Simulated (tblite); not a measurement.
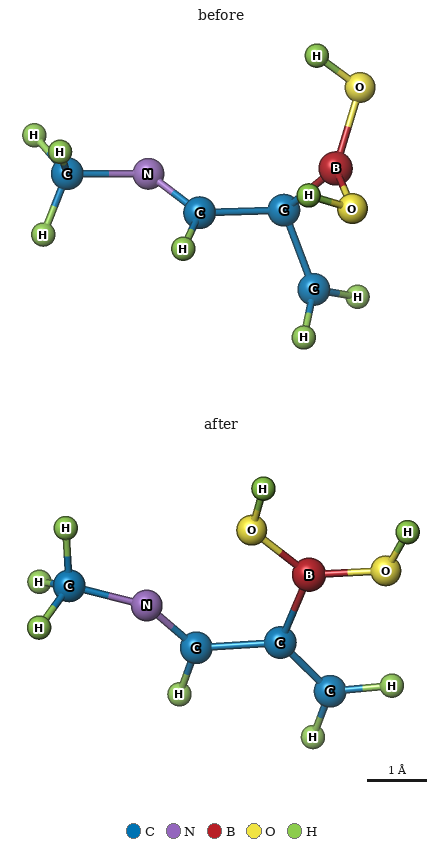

The structure of C$_{4}$H$_{8}$BNO$_{2}$ (charge +1, multiplicity 2) before (top) and after (bottom) a relaxation, at one scale.

The picture is a ball-and-stick view, seen at a tilt.

These are results of GFN2-xTB geometry optimisation, gas phase (tblite), not measurements. 

What changed between the two?

An O atom moves most after the best rigid fit: 2.37 Å. Largest moves by element: O 2.37 Å, H 2.22 Å, N 0.85 Å, C 0.61 Å, B 0.47 Å. Some distances before and after: C–C 1.482 → 1.334 Å, B–O 1.458 → 1.331 Å, C–N 1.435 → 1.375 Å, C–C 1.499 → 1.458 Å. Bond angles that change, for instance: C–N–C 122.8° → 148.0°, B–O–H 105.4° → 120.6°, C–C–B 111.4° → 122.3°. Among other motions, groups turn about C–N by about 135°, B–O by about 90°, B–O by about 90°. Over 174 geometry steps the energy falls by 92.5 kcal/mol. Cost: 0.87 s on 1 thread of Arm Neoverse V2, with other jobs on the host.
